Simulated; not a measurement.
# 1T-HfO2 on HfC(111): work function and capacitance, part 3 of 7

How does 1T-HfO2 on HfC(111) act as a gate dielectric or work-function layer?

Plane-wave DFT, LDA, built-in PAW.

So far, work function, upper face (eV): step 2 (the bare metal) 4.83; step 3 (10 atoms, units 1) 4.20.

### 5. Single point, 10 atoms, units 1, field -0.1 V/Å

input.yaml

```yaml
crystal:
  lattice:
    - [3.24, 0.0, 0.0]
    - [-1.62, 2.8059223083, 0.0]
    - [0.0, 0.0, 31.7365149561]
  atoms:
    - { symbol: Hf, position: [0.6666666667, 0.3333333333, 0.2835850128] }
    - { symbol: C, position: [0.0, 0.0, 0.3262168944] }
    - { symbol: Hf, position: [0.3333333333, 0.6666666667, 0.3688487759] }
    - { symbol: C, position: [0.6666666667, 0.3333333333, 0.4102600239] }
    - { symbol: Hf, position: [0.0, 0.0, 0.4496075116] }
    - { symbol: C, position: [0.3333333333, 0.6666666667, 0.4950424806] }
    - { symbol: Hf, position: [0.6666666667, 0.3333333333, 0.5310630687] }
    - { symbol: O, position: [0.6666666667, 0.3333333333, 0.5970045112] }
    - { symbol: Hf, position: [0.0, 0.0, 0.6268028425] }
    - { symbol: O, position: [0.3333333333, 0.6666666667, 0.6554320937] }
kpoints:
  mp_grid: { grid: [12, 12, 1] }
hamiltonian:
  xc: lda
scf:
  occupations: { method: fermi_dirac, width: 0.1 }
  convergence: { dr2_threshold: 1.0e-10 }
efield:
  axis: 3
  dipole_correction: true
  ramp_position: 0.97
  ramp_width: 0.06
  amplitude: -0.1
output:
  write_potential: true
  write_density: true
  volumetric_format: npy
```

On the command line:

```
$ dft run input.yaml --threads 8 --pin off --max-ram 12288MiB --backend cpu --events-out ev --progress --plain --runs-dir out
```

Numbers of over 12 decimals in the logs are rounded to 6 here.

Output:

```text
[...]
Crystal: 10 atoms, lattice volume = 288.523 Å³
Basis set: ecut = 420 eV, 5723 PW (Γ)
Bands: 93, of which v1, the nominal top of the filled ones, is band 77 counted from 1 (76 counted from 0)
Symmetry: 6 space group operations
[...]
k-points: 19 of 144 (time reversal used)
[...]
SCF iter   1: F=—  HF=-79247.145959 eV  |F-HF|=—  |Δ(HF+E_count)|=         —  Δρ=1.01e-1  dr2=1.07e2  ethr=3.10e-3  p=-0.073 e·Å  D=-4.59e-2 V/Å  ΔV_dip=1.46 eV  dr2_dipole=2.16e0  V_vac-E_F(+/−)=7.04/8.30 eV  ⟨swp⟩=6.4  Hψ=6838  notcnv=0  defer=30
[...]
SCF iter  18: F=-79233.575353 eV  HF=-79233.575353 eV  |F-HF|=3.49e-10  |Δ(HF+E_count)|=  3.49e-10  Δρ=1.29e-7  dr2=8.09e-11  ethr=1.00e-12  p=-0.049 e·Å  D=-3.09e-2 V/Å  ΔV_dip=0.98 eV  dr2_dipole=3.23e-12  V_vac-E_F(+/−)=3.47/5.20 eV  ⟨swp⟩=20.5  Hψ=8763  notcnv=0
SCF 1 converged in 18 iterations: F = -79233.575353 eV  dr2 = 8.09e-11
[...]
SCF converged after 18 iterations
Free energy (F): -79233.575353 eV
[...]
Internal energy: -79233.428407 eV  (E = F + TS)
E sigma→0 (E₀):  -79233.501880 eV
Entropy (-TS):   -0.146945 eV (-14.695 meV/atom)
Fermi energy:    6.603244 eV
Dipole field:    D = -0.030905 V/Å  (p = -0.049277 e·Å, saw-weighted, corrected)
Work function:   not extracted (applied field tilts the vacuum); planar V_es + V_field profile in the machine report
[...]
--- Band table (eV; the first three rows and the last of 19) ---
  k-point 0: bands = [... 73 lower, 5.5937, 5.5937, 5.9612, 6.8713, 7.6799, 7.6799, 7.7269, 7.7752, ... 12 higher]
  k-point 1: bands = [... 73 lower, 5.0817, 5.5151, 6.0175, 6.9112, 7.2187, 7.7243, 7.8277, 7.8717, ... 12 higher]
  k-point 2: bands = [... 73 lower, 4.5272, 5.3277, 5.9237, 6.4691, 6.8202, 7.5353, 7.7503, 8.2388, ... 12 higher]
  k-point 18: bands = [... 73 lower, 3.8090, 4.0545, 6.0860, 6.6199, 7.0097, 7.5054, 8.3310, 8.6980, ... 12 higher]
```

Run time: 14 s. Hardware: 8 threads of Arm Neoverse V2, shared host; peak memory 1.5 GiB.

Numbers from this step:

```yaml
energy_at_zero_smearing: -79233.5019 eV
dipole_along_the_normal: -0.04928 e·Å
```

The dipole is -0.0493 e·Å.

### 6. Response with the atoms held, 10 atoms, units 1

This step: plane-wave DFT, LDA, built-in PAW; a film on a metal in a field, atoms held.

The two fields give this film's response with the atoms held: the electronic part.

Numbers from this step:

- equivalent conductor thickness p/(ε₀AE): 14.54 Å
- distance between the outer atoms: 11.80 Å
- vacuum-equivalent thickness: -0.5043 Å
- film thickness: 3.947 Å

Local field over the applied field, running mean. From the potentials at -0.1 and 0.1 V/Å; running mean over 2.706 and then 5.419 Å. The local field over applied field by z:

```
z (Å)  local field over applied field
    5                           0.813
    6                           0.647
    7                           0.460
    8                           0.282
    9                           0.128
   10                          0.0315
   11                        -0.00307
   12                        -0.00321
   13                         -5.8e-4
   14                         -9.3e-4
   15                        -0.00116
   16                         0.00309
   17                          0.0148
   18                          0.0478
   19                           0.130
   20                           0.271
   21                           0.444
   22                           0.620
   23                           0.783
   24                           0.909
   25                           0.970
```

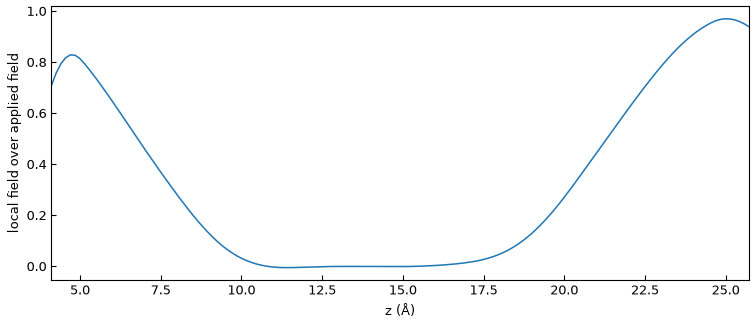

Local field over applied field, plotted against z.

The induced electron density oscillates, so the rows of the table below give means over windows of 2 Å about each position, cut where the curve ends. Its maxima inside the range that stand out by 2 % of the span (Å: e/Å³ per V/Å): 7.3: 0.00335, 9.6: 2.4e-4, 10.6: 1.3e-4, 12.2: 1.2e-4, 17.0: 2.9e-4, 19.5: 6.1e-4, 20.1: 9.0e-5, 20.9: -0.00175. Its minima: 8.7: -0.00112, 10.1: -8.0e-5, 11.6: -2.0e-4, 14.3: -6.5e-5, 18.8: -7.2e-4, 20.0: -2.1e-4, 20.7: -0.00197, 21.5: -0.00366.

Electrons, planar mean, per unit field. Table of induced electron density by z; means over each step:

```
z (Å)  induced electron density (e/Å³ per V/Å)
    6                                  0.00133
    8                                  0.00139
   10                                   1.1e-5
   12                                  -4.0e-5
   14                                   4.3e-6
   16                                   5.0e-5
   18                                  -2.8e-4
   20                                  -5.1e-4
   22                                 -0.00197
   24                                  -4.9e-5
```

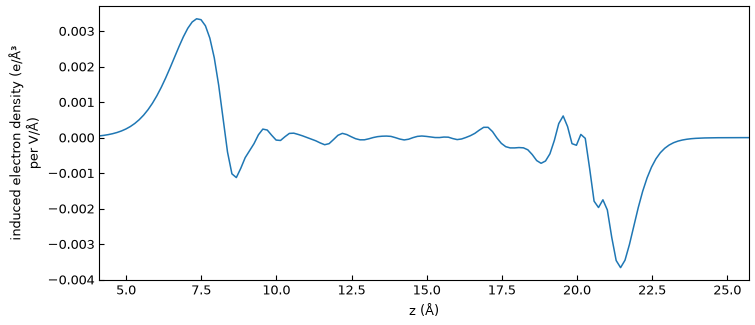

Induced electron density against z.

By hand: between -0.1 and 0.1 V/Å the dipole changes by 0.1461 e·Å, a slope of 0.7305 e·Å²/V. A perfect conductor of thickness t has p = ε₀AEt, so t = 180.95 × 0.7305 / 9.091 = 14.54 Å (e/ε₀ = 180.95 V·Å, A in Å²).

From the metal's top layer to the film's top atom it is 3.9 Å, gap included. Seen from far outside, the potential is that of a bare conductor whose surface lies 0.50 Å over the top atom: the vacuum-equivalent thickness, -0.50 Å.

### 7. Relaxing in the field, 10 atoms, units 1, field 0.1 V/Å

This step: plane-wave DFT, LDA, built-in PAW.

Now the atoms may follow the field. A weak field makes forces of meV/Å to tens of meV/Å, so the force tolerance is set well below the usual one.

input.yaml, as its differences from that of step 5:

```diff
@@ -28,3 +28,7 @@
   ramp_width: 0.06
-  amplitude: -0.1
+  amplitude: 0.1
+relax:
+  f_tol: 0.001
+  max_steps: 60
+  constraints: [{ sites: [0, 1, 2] }]
 output:
```

Output:

```text
[...]
Crystal: 10 atoms, lattice volume = 288.523 Å³
Basis set: ecut = 420 eV, 5723 PW (Γ)
Bands: 93, of which v1, the nominal top of the filled ones, is band 77 counted from 1 (76 counted from 0)
Symmetry: 6 space group operations
[...]
k-points: 19 of 144 (time reversal used)
[...]
SCF iter   1: F=—  HF=-79247.116963 eV  |F-HF|=—  |Δ(HF+E_count)|=         —  Δρ=1.01e-1  dr2=1.06e2  ethr=3.10e-3  p=0.073 e·Å  D=4.58e-2 V/Å  ΔV_dip=-1.45 eV  dr2_dipole=2.28e0  V_vac-E_F(+/−)=8.56/7.10 eV  ⟨swp⟩=6.5  Hψ=6972  notcnv=0  defer=33
[...]
SCF iter  18: F=-79233.580100 eV  HF=-79233.580100 eV  |F-HF|=1.75e-10  |Δ(HF+E_count)|=  3.20e-10  Δρ=5.21e-8  dr2=1.92e-11  ethr=1.00e-12  p=0.097 e·Å  D=6.07e-2 V/Å  ΔV_dip=-1.93 eV  dr2_dipole=6.28e-13  V_vac-E_F(+/−)=5.08/4.09 eV  ⟨swp⟩=9.7  Hψ=12745  notcnv=0
SCF 1 converged in 18 iterations: F = -79233.580100 eV  dr2 = 1.92e-11
[...]
relax step   1: F+E_penalty+E_count = -79233.58009988 eV  Δ(F+E_penalty+E_count) = +0.000e0 eV  max|allowed force component| = 5.514e-2 eV/Å  Δτ_max = 0.0000 Å  (18 SCF iters, accepted)
[...]
SCF iter   8: F=-79233.580167 eV  HF=-79233.580167 eV  |F-HF|=2.33e-10  |Δ(HF+E_count)|=  4.37e-10  Δρ=1.22e-7  dr2=3.61e-11  ethr=1.00e-12  p=0.098 e·Å  D=6.17e-2 V/Å  ΔV_dip=-1.96 eV  dr2_dipole=9.94e-14  V_vac-E_F(+/−)=5.05/4.09 eV  ⟨swp⟩=10.5  Hψ=13723  notcnv=0
SCF 2 converged in 8 iterations: F = -79233.580167 eV  dr2 = 3.61e-11
relax step   2: F+E_penalty+E_count = -79233.58016674 eV  Δ(F+E_penalty+E_count) = -6.685e-5 eV  max|allowed force component| = 7.159e-3 eV/Å  Δτ_max = 0.0017 Å  (8 SCF iters, accepted)
SCF iter   1: F=—  HF=-79233.580185 eV  |F-HF|=—  |Δ(HF+E_count)|=         —  Δρ=3.04e-5  dr2=9.95e-6  ethr=1.17e-6  p=0.098 e·Å  D=6.17e-2 V/Å  ΔV_dip=-1.96 eV  dr2_dipole=1.77e-6  V_vac-E_F(+/−)=5.05/4.09 eV  ⟨swp⟩=1.5  Hψ=2204  notcnv=0  defer=70
[...]
SCF iter   7: F=-79233.580169 eV  HF=-79233.580169 eV  |F-HF|=2.33e-10  |Δ(HF+E_count)|=  2.91e-10  Δρ=1.30e-7  dr2=8.56e-11  ethr=1.00e-12  p=0.098 e·Å  D=6.16e-2 V/Å  ΔV_dip=-1.96 eV  dr2_dipole=1.08e-12  V_vac-E_F(+/−)=5.05/4.09 eV  ⟨swp⟩=8.3  Hψ=12771  notcnv=0
SCF 3 converged in 7 iterations: F = -79233.580169 eV  dr2 = 8.56e-11
relax step   3: F+E_penalty+E_count = -79233.58016859 eV  Δ(F+E_penalty+E_count) = -1.851e-6 eV  max|allowed force component| = 3.671e-3 eV/Å  Δτ_max = 0.0005 Å  (7 SCF iters, accepted)
SCF iter   1: F=—  HF=-79233.580195 eV  |F-HF|=—  |Δ(HF+E_count)|=         —  Δρ=1.84e-5  dr2=8.44e-6  ethr=1.79e-8  p=0.098 e·Å  D=6.16e-2 V/Å  ΔV_dip=-1.96 eV  dr2_dipole=3.28e-6  V_vac-E_F(+/−)=5.05/4.09 eV  ⟨swp⟩=2.0  Hψ=2620  notcnv=0  defer=70
[...]
SCF iter   6: F=-79233.580169 eV  HF=-79233.580169 eV  |F-HF|=2.91e-10  |Δ(HF+E_count)|=  2.91e-11  Δρ=9.84e-8  dr2=2.83e-11  ethr=1.00e-12  p=0.098 e·Å  D=6.16e-2 V/Å  ΔV_dip=-1.96 eV  dr2_dipole=8.41e-13  V_vac-E_F(+/−)=5.05/4.09 eV  ⟨swp⟩=10.2  Hψ=13156  notcnv=0
SCF 4 converged in 6 iterations: F = -79233.580169 eV  dr2 = 2.83e-11
relax step   4: F+E_penalty+E_count = -79233.58016933 eV  Δ(F+E_penalty+E_count) = -7.457e-7 eV  max|allowed force component| = 2.974e-4 eV/Å  Δτ_max = 0.0003 Å  (6 SCF iters, accepted)
[...]
SCF converged after 6 iterations
Free energy (F): -79233.580169 eV
[...]
Internal energy: -79233.432644 eV  (E = F + TS)
E sigma→0 (E₀):  -79233.506407 eV
Entropy (-TS):   -0.147525 eV (-14.752 meV/atom)
Fermi energy:    6.414110 eV
Dipole field:    D = 0.061615 V/Å  (p = 0.098243 e·Å, saw-weighted, corrected)
Work function:   not extracted (applied field tilts the vacuum); planar V_es + V_field profile in the machine report
[...]
--- Forces (eV/Å), atoms counted from 1 ---
  atom   1  Hf     0.00000000     0.00000000     2.33146570
  atom   2  C     -0.00000000    -0.00000000    -1.64335985
  atom   3  Hf    -0.00000000     0.00000000    -0.68855232
  atom   4  C     -0.00000000     0.00000000     0.00002965
  atom   5  Hf     0.00000000    -0.00000000    -0.00013557
  atom   6  C     -0.00000000     0.00000000     0.00029740
  atom   7  Hf     0.00000000    -0.00000000    -0.00003993
  atom   8  O      0.00000000    -0.00000000     0.00004359
  atom   9  Hf    -0.00000000     0.00000000    -0.00010037
  atom  10  O     -0.00000000     0.00000000    -0.00009973
  max |Σ_I F_I| component: 4.51e-4 eV/Å
--- Band table (eV; the first three rows and the last of 19) ---
  k-point 0: bands = [... 73 lower, 5.4043, 5.4043, 5.7423, 6.6774, 7.4927, 7.4927, 7.5475, 7.5922, ... 12 higher]
  k-point 1: bands = [... 73 lower, 4.8911, 5.3256, 5.8024, 6.7176, 7.0279, 7.5445, 7.6411, 7.6836, ... 12 higher]
  k-point 2: bands = [... 73 lower, 4.3376, 5.1380, 5.7179, 6.2759, 6.6293, 7.3423, 7.5687, 8.0551, ... 12 higher]
  k-point 18: bands = [... 73 lower, 3.6198, 3.8640, 5.9019, 6.4305, 6.8196, 7.3158, 8.1486, 8.5106, ... 12 higher]
--- Relaxed structure (4 steps of the walk, 4 accepted, 0 SCFs on fresh bases) ---
  F+E_penalty+E_count = -79233.58016933 eV   max|allowed force component| = 2.974e-4 eV/Å
  atoms:
    - { symbol: Hf, position: [0.666667, 0.333333, 0.2835850128] }
    - { symbol: C, position: [-1.3877787807814457e-17, -2.220446049258391e-17, 0.326217] }
    - { symbol: Hf, position: [0.333333, 0.666667, 0.3688487759] }
    - { symbol: C, position: [0.666667, 0.333333, 0.410251] }
    - { symbol: Hf, position: [-1.3885279570441582e-17, -2.220446049258391e-17, 0.449603] }
    - { symbol: C, position: [0.333333, 0.666667, 0.495032] }
    - { symbol: Hf, position: [0.666667, 0.333333, 0.531059] }
    - { symbol: O, position: [0.666667, 0.333333, 0.596993] }
[...]
- { symbol: O, position: [0.333333, 0.666667, 0.655391] }
```

Run time: 29 s. Hardware: 8 threads; peak memory 1.5 GiB; 3.6 min of CPU time.

No atom moved by 0.005 Å in the relaxation.

Numbers from this step:

| Property | Result |
| --- | --- |
| energy at zero smearing | -79233.5064 eV |
| dipole along the normal | 0.09824 e·Å |

The relaxation took 4 steps and lowered the energy by 6.9e-5 eV; the largest force on the free atoms ends at 3.0e-4 eV/Å.

The dipole is 0.0982 e·Å.

### 8. Field on, atoms free, 10 atoms, units 1, field -0.1 V/Å

The opposite sign, again from the field-free geometry; the difference of the two cancels what relaxes without a field.

input.yaml, as its differences from that of step 7:

```diff
@@ -28,3 +28,3 @@
   ramp_width: 0.06
-  amplitude: 0.1
+  amplitude: -0.1
 relax:
```

Output:

```text
[...]
Crystal: 10 atoms, lattice volume = 288.523 Å³
Basis set: ecut = 420 eV, 5723 PW (Γ)
Bands: 93, of which v1, the nominal top of the filled ones, is band 77 counted from 1 (76 counted from 0)
Symmetry: 6 space group operations
[...]
k-points: 19 of 144 (time reversal used)
[...]
SCF iter   1: F=—  HF=-79247.145957 eV  |F-HF|=—  |Δ(HF+E_count)|=         —  Δρ=1.01e-1  dr2=1.07e2  ethr=3.10e-3  p=-0.073 e·Å  D=-4.59e-2 V/Å  ΔV_dip=1.46 eV  dr2_dipole=2.16e0  V_vac-E_F(+/−)=7.04/8.30 eV  ⟨swp⟩=6.4  Hψ=6838  notcnv=0  defer=30
[...]
SCF iter  18: F=-79233.575353 eV  HF=-79233.575353 eV  |F-HF|=2.04e-10  |Δ(HF+E_count)|=  3.64e-10  Δρ=1.29e-7  dr2=8.06e-11  ethr=1.00e-12  p=-0.049 e·Å  D=-3.09e-2 V/Å  ΔV_dip=0.98 eV  dr2_dipole=3.29e-12  V_vac-E_F(+/−)=3.47/5.20 eV  ⟨swp⟩=10.3  Hψ=13033  notcnv=0
SCF 1 converged in 18 iterations: F = -79233.575353 eV  dr2 = 8.06e-11
[...]
relax step   1: F+E_penalty+E_count = -79233.57535252 eV  Δ(F+E_penalty+E_count) = +0.000e0 eV  max|allowed force component| = 5.687e-2 eV/Å  Δτ_max = 0.0000 Å  (18 SCF iters, accepted)
[...]
SCF iter   8: F=-79233.575424 eV  HF=-79233.575424 eV  |F-HF|=2.91e-10  |Δ(HF+E_count)|=  2.91e-10  Δρ=1.26e-7  dr2=3.54e-11  ethr=1.00e-12  p=-0.051 e·Å  D=-3.19e-2 V/Å  ΔV_dip=1.01 eV  dr2_dipole=2.11e-13  V_vac-E_F(+/−)=3.50/5.20 eV  ⟨swp⟩=10.5  Hψ=13463  notcnv=0
SCF 2 converged in 8 iterations: F = -79233.575424 eV  dr2 = 3.54e-11
relax step   2: F+E_penalty+E_count = -79233.57542443 eV  Δ(F+E_penalty+E_count) = -7.190e-5 eV  max|allowed force component| = 7.991e-3 eV/Å  Δτ_max = 0.0020 Å  (8 SCF iters, accepted)
SCF iter   1: F=—  HF=-79233.575444 eV  |F-HF|=—  |Δ(HF+E_count)|=         —  Δρ=3.06e-5  dr2=5.23e-6  ethr=1.02e-6  p=-0.051 e·Å  D=-3.19e-2 V/Å  ΔV_dip=1.01 eV  dr2_dipole=3.38e-7  V_vac-E_F(+/−)=3.50/5.20 eV  ⟨swp⟩=1.9  Hψ=2247  notcnv=0  defer=62
[...]
SCF iter   7: F=-79233.575427 eV  HF=-79233.575427 eV  |F-HF|=3.78e-10  |Δ(HF+E_count)|=    0.00e0  Δρ=8.92e-8  dr2=3.25e-11  ethr=1.00e-12  p=-0.051 e·Å  D=-3.18e-2 V/Å  ΔV_dip=1.01 eV  dr2_dipole=8.02e-13  V_vac-E_F(+/−)=3.50/5.20 eV  ⟨swp⟩=9.0  Hψ=12129  notcnv=0
SCF 3 converged in 7 iterations: F = -79233.575427 eV  dr2 = 3.25e-11
relax step   3: F+E_penalty+E_count = -79233.57542666 eV  Δ(F+E_penalty+E_count) = -2.230e-6 eV  max|allowed force component| = 3.456e-3 eV/Å  Δτ_max = 0.0006 Å  (7 SCF iters, accepted)
SCF iter   1: F=—  HF=-79233.575450 eV  |F-HF|=—  |Δ(HF+E_count)|=         —  Δρ=2.09e-5  dr2=6.22e-6  ethr=1.28e-8  p=-0.051 e·Å  D=-3.18e-2 V/Å  ΔV_dip=1.01 eV  dr2_dipole=2.41e-6  V_vac-E_F(+/−)=3.50/5.20 eV  ⟨swp⟩=2.0  Hψ=3272  notcnv=0  defer=62
[...]
SCF iter   6: F=-79233.575427 eV  HF=-79233.575427 eV  |F-HF|=7.28e-11  |Δ(HF+E_count)|=    0.00e0  Δρ=1.08e-7  dr2=8.47e-11  ethr=1.00e-12  p=-0.051 e·Å  D=-3.18e-2 V/Å  ΔV_dip=1.01 eV  dr2_dipole=2.31e-11  V_vac-E_F(+/−)=3.50/5.20 eV  ⟨swp⟩=9.9  Hψ=13167  notcnv=0
SCF 4 converged in 6 iterations: F = -79233.575427 eV  dr2 = 8.47e-11
relax step   4: F+E_penalty+E_count = -79233.57542710 eV  Δ(F+E_penalty+E_count) = -4.406e-7 eV  max|allowed force component| = 4.752e-4 eV/Å  Δτ_max = 0.0004 Å  (6 SCF iters, accepted)
[...]
SCF converged after 6 iterations
Free energy (F): -79233.575427 eV
[...]
Internal energy: -79233.428570 eV  (E = F + TS)
E sigma→0 (E₀):  -79233.501998 eV
Entropy (-TS):   -0.146857 eV (-14.686 meV/atom)
Fermi energy:    6.592914 eV
Dipole field:    D = -0.031817 V/Å  (p = -0.050732 e·Å, saw-weighted, corrected)
Work function:   not extracted (applied field tilts the vacuum); planar V_es + V_field profile in the machine report
[...]
--- Forces (eV/Å), atoms counted from 1 ---
  atom   1  Hf     0.00000000     0.00000000     2.32069515
  atom   2  C     -0.00000000    -0.00000000    -1.63210532
  atom   3  Hf    -0.00000000     0.00000000    -0.68879602
  atom   4  C     -0.00000000     0.00000000    -0.00007240
  atom   5  Hf     0.00000000    -0.00000000    -0.00018484
  atom   6  C     -0.00000000     0.00000000     0.00026437
  atom   7  Hf     0.00000000    -0.00000000    -0.00047518
  atom   8  O      0.00000000    -0.00000000     0.00023521
  atom   9  Hf    -0.00000000     0.00000000    -0.00045129
  atom  10  O     -0.00000000     0.00000000     0.00043382
  max |Σ_I F_I| component: 4.57e-4 eV/Å
--- Band table (eV; the first three rows and the last of 19) ---
  k-point 0: bands = [... 73 lower, 5.5837, 5.5837, 5.9509, 6.8625, 7.6721, 7.6721, 7.7201, 7.7695, ... 12 higher]
  k-point 1: bands = [... 73 lower, 5.0715, 5.5050, 6.0071, 6.9024, 7.2088, 7.7204, 7.8199, 7.8630, ... 12 higher]
  k-point 2: bands = [... 73 lower, 4.5171, 5.3176, 5.9134, 6.4594, 6.8108, 7.5263, 7.7451, 8.2322, ... 12 higher]
  k-point 18: bands = [... 73 lower, 3.7987, 4.0443, 6.0745, 6.6096, 6.9994, 7.4946, 8.3311, 8.7048, ... 12 higher]
--- Relaxed structure (4 steps of the walk, 4 accepted, 0 SCFs on fresh bases) ---
  F+E_penalty+E_count = -79233.57542710 eV   max|allowed force component| = 4.752e-4 eV/Å
  atoms:
    - { symbol: Hf, position: [0.666667, 0.333333, 0.2835850128] }
    - { symbol: C, position: [-1.3877787807814457e-17, -2.220446049258391e-17, 0.326217] }
    - { symbol: Hf, position: [0.333333, 0.666667, 0.3688487759] }
    - { symbol: C, position: [0.666667, 0.333333, 0.410266] }
[...]
- { symbol: C, position: [0.333333, 0.666667, 0.495049] }
    - { symbol: Hf, position: [0.666667, 0.333333, 0.531070] }
    - { symbol: O, position: [0.666667, 0.333333, 0.597023] }
    - { symbol: Hf, position: [-1.39531544640286e-17, -2.220446049258391e-17, 0.626761] }
    - { symbol: O, position: [0.333333, 0.666667, 0.655482] }
```

Run time: 28 s. Hardware: 8 threads; peak memory 1.5 GiB; 3.6 min of CPU time.

No atom moved by 0.005 Å in the relaxation.

Numbers from this step:

* energy at zero smearing: -79233.5020 eV
* dipole along the normal: -0.05073 e·Å

The relaxation took 4 steps and lowered the energy by 7.5e-5 eV; the largest force on the free atoms ends at 4.7e-4 eV/Å.

The dipole is -0.0507 e·Å.

### 9. Response with the atoms relaxed, 10 atoms, units 1

This step: plane-wave DFT, LDA, built-in PAW; a film on a metal in a field, atoms relaxed.

The two relaxed runs give the static response.

Numbers from this step:

```yaml
equivalent_conductor_thickness_p_eps_0ae: 14.83 Å
vacuum_equivalent_thickness: -0.7819 Å
film_thickness: 3.948 Å
```

Local field over the applied field, running mean. From the potentials at -0.1 and 0.1 V/Å; running mean over 2.706 and then 5.419 Å. Local field over applied field against z:

```
z (Å)  local field over applied field
    6                           0.647
    8                           0.282
   10                          0.0303
   12                        -0.00429
   14                        -0.00216
   16                          0.0162
   18                         0.00925
   20                           0.221
   22                           0.573
   24                           0.911
```

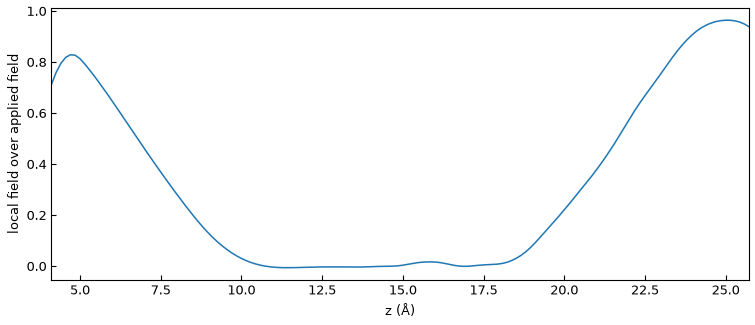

Local field over applied field, plotted against z.

From the metal's top layer to the film's top atom it is 3.9 Å, gap included. Seen from far outside, the potential is that of a bare conductor whose surface lies 0.78 Å over the top atom: the vacuum-equivalent thickness, -0.78 Å.

(Part 3 of 7 ends here.)

[Logs are printed without paths, hosts, clocks, repeated set-up lines and the standing remarks that a program may print on its own settings, such as how far it seeks lower states.]

[Hosts, paths, dates, database ids (printed as entryN), source tags and the programs' standing remarks are cut or masked in the printed files.]

[Maps of the electrostatic potential energy from the program leave out the sawtooth potential of an applied field or a dipole correction, so their vacuum need not be flat; planar profiles and work functions include it.]
